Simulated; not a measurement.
**Run report: AlB₂H₅O, molecular dynamics (part 1 of 5)**

System: AlB₂H₅O.
Method: RKS BHLYP-D4/STO-3G.

It belongs to a series of runs on one base structure; here: dynamics from the start. Figures and captions count atoms from 1; the log counts them from 0 in places.

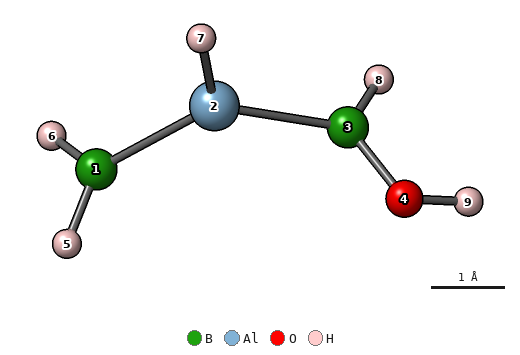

**Figure 1.** The input geometry (ball-and-stick view, seen at a tilt; atoms are numbered from 1 in the order of the input). Sticks mark near contacts. Bond lengths as drawn: Al–B 2.01 to 2.03 Å, Al–H 1.49 Å, B–H 1.17 to 1.18 Å, B–O 1.35 Å and H–O 1.00 Å.

### Key numbers

| quantity | value |
| --- | --- |
| outcome | finished |
| mean temperature over the second half | 451 K |
| trajectory | 150 steps, 75 fs |
| ensemble | nve |
| temperature in the input | 1000.0 K |
| time step | 0.5 fs |
| potential energy (last step) | −9950.5262 eV |
| mean-field energy (last step) | −9950.3527 eV |
| largest force (length of the vector) (last step) | 2.303 eV/Å |
| hardware | 1 thread of Arm Neoverse V1, 24 GiB of memory available, shared host |
| wall time | 3.1 min |
| peak memory | 0.085 GiB |

### Remarks

So short a trajectory is not equilibrated.

### Input
```yaml
crystal:
  periodic: [false, false, false]
  atoms:
    - { symbol: B, position_ang: [-0.6352, 0.970275, -1.786066] }
    - { symbol: Al, position_ang: [0.670786, -0.025626, -0.627243] }
    - { symbol: B, position_ang: [0.13812, -0.802716, 1.166427] }
    - { symbol: O, position_ang: [0.291187, -0.074636, 2.290939] }
    - { symbol: H, position_ang: [-0.782974, 2.127603, -1.737758] }
    - { symbol: H, position_ang: [-1.330757, 0.441256, -2.560914] }
    - { symbol: H, position_ang: [2.05811, -0.227495, -1.14443] }
    - { symbol: H, position_ang: [-0.312888, -1.882753, 1.273686] }
    - { symbol: H, position_ang: [-0.007983, -0.572309, 3.108359] }
basis:
  gaussian: { orbitals: STO-3G }
hamiltonian:
  xc: { name: BHLYP }
  dispersion: d4
md:
  timestep: 0.5
  n_steps: 150
  ensemble: nve
  temperature: 1000.0
  initial_velocities: maxwell_boltzmann
  seed: 384297
  masses: [{ species: H, mass: 3.016 }]
```

Launch command:
```bash
dft run input.yaml --threads 1 --pin off --max-ram 2048MiB --backend cpu --events-out ev --progress --plain --runs-dir out
```

### The program's output
```
Engine: dft, aarch64-unknown-linux-gnu
Functional definition: BHLYP
  parameter a = 0.5
  exchange = (1 - a)*b88_x + a*exact_x
  correlation = lyp_c
397 factors; integrals over basis functions are off by at most 1.8e-5 eV
mean field evaluation 1: about -9949.6727 eV, gradient 1.8e1 eV
mean field evaluation 2: about -9950.5424 eV, gradient 1.3e1 eV
mean field evaluation 4: about -9950.9806 eV, gradient 4.3e-1 eV
mean field evaluation 8: about -9950.9619 eV, gradient 7.0e-3 eV
mean field -9950.96194631 eV, -365.6911065226 hartree, gradient 3.4e-5 eV, S^2 0.000000; 0 other end points of the search recorded, 0 dependent functions left out
the calculation of the forces begins
reference -9950.96207604 eV, -365.6911112899 hartree; 18, 18 occupied and 11, 11 virtual orbitals, 397 factors
md step     0: t =     0.00 fs  T =  1000.0 K  F+E_penalty+E_count = -9951.13759951 eV  E_kin = 0.904820 eV  conserved = -9950.23277952 eV  (22 SCF iters)
these checks for a lower state are left out or cut short: starts, cluster_reference, orbital_swaps, neighbouring_geometries, increment
397 factors; integrals over basis functions are off by at most 1.8e-5 eV
mean field evaluation 16: about -9950.9764 eV, gradient 1.8e-3 eV
mean field -9950.95753346 eV, -365.6909443535 hartree, gradient 1.8e-5 eV, S^2 0.000000; 0 other end points of the search recorded, 0 dependent functions left out
the calculation of the forces begins
reference -9950.95766313 eV, -365.6909491186 hartree; 18, 18 occupied and 11, 11 virtual orbitals, 397 factors
md step     1: t =     0.50 fs  T =   995.0 K  F+E_penalty+E_count = -9951.13304975 eV  E_kin = 0.900294 eV  conserved = -9950.23275569 eV  (26 SCF iters, 3 dispersion substeps)
[... from here on the SCF iterations and repeated set-up lines of each step are left out, up to the last step ...]
md step     2: t =     1.00 fs  T =   980.7 K  F+E_penalty+E_count = -9951.12004642 eV  E_kin = 0.887348 eV  conserved = -9950.23269879 eV  (26 SCF iters, 3 dispersion substeps)
md step     3: t =     1.50 fs  T =   958.0 K  F+E_penalty+E_count = -9951.09946759 eV  E_kin = 0.866853 eV  conserved = -9950.23261440 eV  (26 SCF iters, 3 dispersion substeps)
md step     4: t =     2.00 fs  T =   928.5 K  F+E_penalty+E_count = -9951.07262900 eV  E_kin = 0.840118 eV  conserved = -9950.23251130 eV  (26 SCF iters, 3 dispersion substeps)
md step     5: t =     2.50 fs  T =   893.8 K  F+E_penalty+E_count = -9951.04114799 eV  E_kin = 0.808748 eV  conserved = -9950.23239984 eV  (26 SCF iters, 3 dispersion substeps)
md step     6: t =     3.00 fs  T =   855.9 K  F+E_penalty+E_count = -9951.00677202 eV  E_kin = 0.774479 eV  conserved = -9950.23229292 eV  (26 SCF iters, 3 dispersion substeps)
md step     7: t =     3.50 fs  T =   816.7 K  F+E_penalty+E_count = -9950.97118917 eV  E_kin = 0.738988 eV  conserved = -9950.23220102 eV  (27 SCF iters, 3 dispersion substeps)
md step     8: t =     4.00 fs  T =   777.8 K  F+E_penalty+E_count = -9950.93586107 eV  E_kin = 0.703730 eV  conserved = -9950.23213146 eV  (26 SCF iters, 3 dispersion substeps)
md step     9: t =     4.50 fs  T =   740.3 K  F+E_penalty+E_count = -9950.90190315 eV  E_kin = 0.669815 eV  conserved = -9950.23208773 eV  (26 SCF iters, 3 dispersion substeps)
md step    10: t =     5.00 fs  T =   705.1 K  F+E_penalty+E_count = -9950.87003042 eV  E_kin = 0.637962 eV  conserved = -9950.23206870 eV  (26 SCF iters, 3 dispersion substeps)
md step    11: t =     5.50 fs  T =   672.5 K  F+E_penalty+E_count = -9950.84057458 eV  E_kin = 0.608506 eV  conserved = -9950.23206898 eV  (26 SCF iters, 3 dispersion substeps)
md step    12: t =     6.00 fs  T =   642.6 K  F+E_penalty+E_count = -9950.81356163 eV  E_kin = 0.581481 eV  conserved = -9950.23208100 eV  (26 SCF iters, 3 dispersion substeps)
md step    13: t =     6.50 fs  T =   615.3 K  F+E_penalty+E_count = -9950.78882528 eV  E_kin = 0.556728 eV  conserved = -9950.23209735 eV  (26 SCF iters, 3 dispersion substeps)
md step    14: t =     7.00 fs  T =   590.2 K  F+E_penalty+E_count = -9950.76612642 eV  E_kin = 0.534015 eV  conserved = -9950.23211103 eV  (26 SCF iters, 3 dispersion substeps)
md step    15: t =     7.50 fs  T =   567.1 K  F+E_penalty+E_count = -9950.74525779 eV  E_kin = 0.513140 eV  conserved = -9950.23211807 eV  (26 SCF iters, 3 dispersion substeps)
md step    16: t =     8.00 fs  T =   546.0 K  F+E_penalty+E_count = -9950.72611124 eV  E_kin = 0.493995 eV  conserved = -9950.23211654 eV  (21 SCF iters, 3 dispersion substeps)
md step    17: t =     8.50 fs  T =   526.7 K  F+E_penalty+E_count = -9950.70870614 eV  E_kin = 0.476599 eV  conserved = -9950.23210734 eV  (23 SCF iters, 3 dispersion substeps)
md step    18: t =     9.00 fs  T =   509.6 K  F+E_penalty+E_count = -9950.69317859 eV  E_kin = 0.461085 eV  conserved = -9950.23209353 eV  (21 SCF iters, 3 dispersion substeps)
md step    19: t =     9.50 fs  T =   494.8 K  F+E_penalty+E_count = -9950.67974085 eV  E_kin = 0.447662 eV  conserved = -9950.23207845 eV  (21 SCF iters, 3 dispersion substeps)
md step    20: t =    10.00 fs  T =   482.5 K  F+E_penalty+E_count = -9950.66862664 eV  E_kin = 0.436561 eV  conserved = -9950.23206593 eV  (21 SCF iters, 3 dispersion substeps)
md step    21: t =    10.50 fs  T =   473.0 K  F+E_penalty+E_count = -9950.66003096 eV  E_kin = 0.427972 eV  conserved = -9950.23205933 eV  (21 SCF iters, 3 dispersion substeps)
md step    22: t =    11.00 fs  T =   466.4 K  F+E_penalty+E_count = -9950.65405643 eV  E_kin = 0.421995 eV  conserved = -9950.23206119 eV  (21 SCF iters, 3 dispersion substeps)
md step    23: t =    11.50 fs  T =   462.6 K  F+E_penalty+E_count = -9950.65067238 eV  E_kin = 0.418599 eV  conserved = -9950.23207296 eV  (21 SCF iters, 3 dispersion substeps)
md step    24: t =    12.00 fs  T =   461.5 K  F+E_penalty+E_count = -9950.64969072 eV  E_kin = 0.417596 eV  conserved = -9950.23209512 eV  (21 SCF iters, 3 dispersion substeps)
md step    25: t =    12.50 fs  T =   462.7 K  F+E_penalty+E_count = -9950.65075898 eV  E_kin = 0.418632 eV  conserved = -9950.23212660 eV  (27 SCF iters, 3 dispersion substeps)
md step    26: t =    13.00 fs  T =   465.5 K  F+E_penalty+E_count = -9950.65337193 eV  E_kin = 0.421206 eV  conserved = -9950.23216602 eV  (26 SCF iters, 3 dispersion substeps)
md step    27: t =    13.50 fs  T =   469.4 K  F+E_penalty+E_count = -9950.65689623 eV  E_kin = 0.424686 eV  conserved = -9950.23221068 eV  (26 SCF iters, 3 dispersion substeps)
md step    28: t =    14.00 fs  T =   473.4 K  F+E_penalty+E_count = -9950.66060952 eV  E_kin = 0.428352 eV  conserved = -9950.23225729 eV  (26 SCF iters, 3 dispersion substeps)
md step    29: t =    14.50 fs  T =   476.8 K  F+E_penalty+E_count = -9950.66374947 eV  E_kin = 0.431446 eV  conserved = -9950.23230311 eV  (26 SCF iters, 3 dispersion substeps)
md step    30: t =    15.00 fs  T =   478.8 K  F+E_penalty+E_count = -9950.66556647 eV  E_kin = 0.433222 eV  conserved = -9950.23234423 eV  (26 SCF iters, 3 dispersion substeps)
md step    31: t =    15.50 fs  T =   478.6 K  F+E_penalty+E_count = -9950.66538243 eV  E_kin = 0.433005 eV  conserved = -9950.23237715 eV  (26 SCF iters, 3 dispersion substeps)
md step    32: t =    16.00 fs  T =   475.5 K  F+E_penalty+E_count = -9950.66264637 eV  E_kin = 0.430247 eV  conserved = -9950.23239888 eV  (26 SCF iters, 3 dispersion substeps)
md step    33: t =    16.50 fs  T =   469.2 K  F+E_penalty+E_count = -9950.65698398 eV  E_kin = 0.424577 eV  conserved = -9950.23240687 eV  (26 SCF iters, 3 dispersion substeps)
md step    34: t =    17.00 fs  T =   459.6 K  F+E_penalty+E_count = -9950.64823663 eV  E_kin = 0.415837 eV  conserved = -9950.23239976 eV  (26 SCF iters, 3 dispersion substeps)
md step    35: t =    17.50 fs  T =   446.6 K  F+E_penalty+E_count = -9950.63648417 eV  E_kin = 0.404107 eV  conserved = -9950.23237749 eV  (27 SCF iters, 3 dispersion substeps)
md step    36: t =    18.00 fs  T =   430.7 K  F+E_penalty+E_count = -9950.62204801 eV  E_kin = 0.389707 eV  conserved = -9950.23234124 eV  (23 SCF iters, 3 dispersion substeps)
md step    37: t =    18.50 fs  T =   412.4 K  F+E_penalty+E_count = -9950.60547260 eV  E_kin = 0.373179 eV  conserved = -9950.23229372 eV  (21 SCF iters, 3 dispersion substeps)
md step    38: t =    19.00 fs  T =   392.6 K  F+E_penalty+E_count = -9950.58748427 eV  E_kin = 0.355246 eV  conserved = -9950.23223858 eV  (21 SCF iters, 3 dispersion substeps)
md step    39: t =    19.50 fs  T =   372.2 K  F+E_penalty+E_count = -9950.56893214 eV  E_kin = 0.336751 eV  conserved = -9950.23218093 eV  (21 SCF iters, 3 dispersion substeps)
md step    40: t =    20.00 fs  T =   352.1 K  F+E_penalty+E_count = -9950.55071286 eV  E_kin = 0.318588 eV  conserved = -9950.23212525 eV  (21 SCF iters, 3 dispersion substeps)
md step    41: t =    20.50 fs  T =   333.3 K  F+E_penalty+E_count = -9950.53369386 eV  E_kin = 0.301617 eV  conserved = -9950.23207680 eV  (21 SCF iters, 3 dispersion substeps)
md step    42: t =    21.00 fs  T =   316.7 K  F+E_penalty+E_count = -9950.51863698 eV  E_kin = 0.286598 eV  conserved = -9950.23203876 eV  (21 SCF iters, 3 dispersion substeps)
md step    43: t =    21.50 fs  T =   303.0 K  F+E_penalty+E_count = -9950.50614124 eV  E_kin = 0.274127 eV  conserved = -9950.23201383 eV  (21 SCF iters, 3 dispersion substeps)
md step    44: t =    22.00 fs  T =   292.4 K  F+E_penalty+E_count = -9950.49660456 eV  E_kin = 0.264602 eV  conserved = -9950.23200219 eV  (22 SCF iters, 3 dispersion substeps)
md step    45: t =    22.50 fs  T =   285.4 K  F+E_penalty+E_count = -9950.49021647 eV  E_kin = 0.258214 eV  conserved = -9950.23200293 eV  (23 SCF iters, 3 dispersion substeps)
md step    46: t =    23.00 fs  T =   281.8 K  F+E_penalty+E_count = -9950.48697609 eV  E_kin = 0.254963 eV  conserved = -9950.23201305 eV  (22 SCF iters, 3 dispersion substeps)
md step    47: t =    23.50 fs  T =   281.5 K  F+E_penalty+E_count = -9950.48673551 eV  E_kin = 0.254707 eV  conserved = -9950.23202890 eV  (22 SCF iters, 3 dispersion substeps)
md step    48: t =    24.00 fs  T =   284.3 K  F+E_penalty+E_count = -9950.48925670 eV  E_kin = 0.257211 eV  conserved = -9950.23204615 eV  (22 SCF iters, 3 dispersion substeps)
md step    49: t =    24.50 fs  T =   289.8 K  F+E_penalty+E_count = -9950.49427448 eV  E_kin = 0.262213 eV  conserved = -9950.23206177 eV  (22 SCF iters, 3 dispersion substeps)
md step    50: t =    25.00 fs  T =   297.8 K  F+E_penalty+E_count = -9950.50155029 eV  E_kin = 0.269477 eV  conserved = -9950.23207308 eV  (21 SCF iters, 3 dispersion substeps)
md step    51: t =    25.50 fs  T =   308.2 K  F+E_penalty+E_count = -9950.51091264 eV  E_kin = 0.278834 eV  conserved = -9950.23207860 eV  (21 SCF iters, 3 dispersion substeps)
md step    52: t =    26.00 fs  T =   320.7 K  F+E_penalty+E_count = -9950.52227723 eV  E_kin = 0.290198 eV  conserved = -9950.23207893 eV  (23 SCF iters, 3 dispersion substeps)
md step    53: t =    26.50 fs  T =   335.5 K  F+E_penalty+E_count = -9950.53564269 eV  E_kin = 0.303567 eV  conserved = -9950.23207539 eV  (22 SCF iters, 3 dispersion substeps)
md step    54: t =    27.00 fs  T =   352.6 K  F+E_penalty+E_count = -9950.55106839 eV  E_kin = 0.318998 eV  conserved = -9950.23207045 eV  (22 SCF iters, 3 dispersion substeps)
md step    55: t =    27.50 fs  T =   372.0 K  F+E_penalty+E_count = -9950.56863632 eV  E_kin = 0.336569 eV  conserved = -9950.23206695 eV  (23 SCF iters, 3 dispersion substeps)
md step    56: t =    28.00 fs  T =   393.8 K  F+E_penalty+E_count = -9950.58840568 eV  E_kin = 0.356338 eV  conserved = -9950.23206793 eV  (22 SCF iters, 3 dispersion substeps)
md step    57: t =    28.50 fs  T =   418.1 K  F+E_penalty+E_count = -9950.61036675 eV  E_kin = 0.378290 eV  conserved = -9950.23207628 eV  (22 SCF iters, 3 dispersion substeps)
md step    58: t =    29.00 fs  T =   444.6 K  F+E_penalty+E_count = -9950.63439944 eV  E_kin = 0.402306 eV  conserved = -9950.23209301 eV  (24 SCF iters, 3 dispersion substeps)
md step    59: t =    29.50 fs  T =   473.2 K  F+E_penalty+E_count = -9950.66024711 eV  E_kin = 0.428128 eV  conserved = -9950.23211929 eV  (23 SCF iters, 3 dispersion substeps)
md step    60: t =    30.00 fs  T =   503.2 K  F+E_penalty+E_count = -9950.68750152 eV  E_kin = 0.455347 eV  conserved = -9950.23215496 eV  (23 SCF iters, 3 dispersion substeps)
md step    61: t =    30.50 fs  T =   534.3 K  F+E_penalty+E_count = -9950.71560552 eV  E_kin = 0.483407 eV  conserved = -9950.23219881 eV  (23 SCF iters, 3 dispersion substeps)
md step    62: t =    31.00 fs  T =   565.4 K  F+E_penalty+E_count = -9950.74387101 eV  E_kin = 0.511622 eV  conserved = -9950.23224883 eV  (29 SCF iters, 3 dispersion substeps)
md step    63: t =    31.50 fs  T =   595.9 K  F+E_penalty+E_count = -9950.77151045 eV  E_kin = 0.539208 eV  conserved = -9950.23230241 eV  (29 SCF iters, 3 dispersion substeps)
md step    64: t =    32.00 fs  T =   624.8 K  F+E_penalty+E_count = -9950.79767848 eV  E_kin = 0.565322 eV  conserved = -9950.23235625 eV  (29 SCF iters, 3 dispersion substeps)
md step    65: t =    32.50 fs  T =   651.1 K  F+E_penalty+E_count = -9950.82152189 eV  E_kin = 0.589115 eV  conserved = -9950.23240702 eV  (28 SCF iters, 3 dispersion substeps)
md step    66: t =    33.00 fs  T =   673.9 K  F+E_penalty+E_count = -9950.84223274 eV  E_kin = 0.609781 eV  conserved = -9950.23245134 eV  (29 SCF iters, 3 dispersion substeps)
md step    67: t =    33.50 fs  T =   692.5 K  F+E_penalty+E_count = -9950.85910237 eV  E_kin = 0.626616 eV  conserved = -9950.23248609 eV  (28 SCF iters, 3 dispersion substeps)
md step    68: t =    34.00 fs  T =   706.3 K  F+E_penalty+E_count = -9950.87157244 eV  E_kin = 0.639064 eV  conserved = -9950.23250874 eV  (29 SCF iters, 3 dispersion substeps)
md step    69: t =    34.50 fs  T =   714.8 K  F+E_penalty+E_count = -9950.87927806 eV  E_kin = 0.646762 eV  conserved = -9950.23251646 eV  (28 SCF iters, 3 dispersion substeps)
md step    70: t =    35.00 fs  T =   717.9 K  F+E_penalty+E_count = -9950.88208338 eV  E_kin = 0.649575 eV  conserved = -9950.23250809 eV  (29 SCF iters, 3 dispersion substeps)
md step    71: t =    35.50 fs  T =   715.7 K  F+E_penalty+E_count = -9950.88010125 eV  E_kin = 0.647617 eV  conserved = -9950.23248397 eV  (28 SCF iters, 3 dispersion substeps)
md step    72: t =    36.00 fs  T =   708.7 K  F+E_penalty+E_count = -9950.87369449 eV  E_kin = 0.641250 eV  conserved = -9950.23244473 eV  (28 SCF iters, 3 dispersion substeps)
md step    73: t =    36.50 fs  T =   697.5 K  F+E_penalty+E_count = -9950.86346069 eV  E_kin = 0.631068 eV  conserved = -9950.23239276 eV  (28 SCF iters, 3 dispersion substeps)
md step    74: t =    37.00 fs  T =   682.9 K  F+E_penalty+E_count = -9950.85019528 eV  E_kin = 0.617864 eV  conserved = -9950.23233132 eV  (26 SCF iters, 3 dispersion substeps)
md step    75: t =    37.50 fs  T =   666.0 K  F+E_penalty+E_count = -9950.83483867 eV  E_kin = 0.602573 eV  conserved = -9950.23226547 eV  (26 SCF iters, 3 dispersion substeps)
md step    76: t =    38.00 fs  T =   647.9 K  F+E_penalty+E_count = -9950.81840641 eV  E_kin = 0.586207 eV  conserved = -9950.23219931 eV  (23 SCF iters, 3 dispersion substeps)
md step    77: t =    38.50 fs  T =   629.7 K  F+E_penalty+E_count = -9950.80191685 eV  E_kin = 0.569779 eV  conserved = -9950.23213785 eV  (26 SCF iters, 3 dispersion substeps)
md step    78: t =    39.00 fs  T =   612.5 K  F+E_penalty+E_count = -9950.78631630 eV  E_kin = 0.554231 eV  conserved = -9950.23208531 eV  (26 SCF iters, 3 dispersion substeps)
md step    79: t =    39.50 fs  T =   597.2 K  F+E_penalty+E_count = -9950.77241427 eV  E_kin = 0.540369 eV  conserved = -9950.23204523 eV  (26 SCF iters, 3 dispersion substeps)
md step    80: t =    40.00 fs  T =   584.4 K  F+E_penalty+E_count = -9950.76083230 eV  E_kin = 0.528813 eV  conserved = -9950.23201895 eV  (27 SCF iters, 3 dispersion substeps)
md step    81: t =    40.50 fs  T =   574.7 K  F+E_penalty+E_count = -9950.75197548 eV  E_kin = 0.519968 eV  conserved = -9950.23200745 eV  (26 SCF iters, 3 dispersion substeps)
md step    82: t =    41.00 fs  T =   568.1 K  F+E_penalty+E_count = -9950.74602145 eV  E_kin = 0.514011 eV  conserved = -9950.23200997 eV  (26 SCF iters, 3 dispersion substeps)
md step    83: t =    41.50 fs  T =   564.6 K  F+E_penalty+E_count = -9950.74293140 eV  E_kin = 0.510906 eV  conserved = -9950.23202515 eV  (26 SCF iters, 3 dispersion substeps)
md step    84: t =    42.00 fs  T =   564.1 K  F+E_penalty+E_count = -9950.74247533 eV  E_kin = 0.510425 eV  conserved = -9950.23205044 eV  (26 SCF iters, 3 dispersion substeps)
md step    85: t =    42.50 fs  T =   566.1 K  F+E_penalty+E_count = -9950.74427013 eV  E_kin = 0.512187 eV  conserved = -9950.23208271 eV  (26 SCF iters, 3 dispersion substeps)
md step    86: t =    43.00 fs  T =   570.0 K  F+E_penalty+E_count = -9950.74782493 eV  E_kin = 0.515706 eV  conserved = -9950.23211936 eV  (26 SCF iters, 3 dispersion substeps)
md step    87: t =    43.50 fs  T =   575.2 K  F+E_penalty+E_count = -9950.75258666 eV  E_kin = 0.520429 eV  conserved = -9950.23215718 eV  (26 SCF iters, 3 dispersion substeps)
md step    88: t =    44.00 fs  T =   581.1 K  F+E_penalty+E_count = -9950.75798688 eV  E_kin = 0.525793 eV  conserved = -9950.23219388 eV  (26 SCF iters, 3 dispersion substeps)
md step    89: t =    44.50 fs  T =   587.1 K  F+E_penalty+E_count = -9950.76348152 eV  E_kin = 0.531254 eV  conserved = -9950.23222716 eV  (26 SCF iters, 3 dispersion substeps)
```
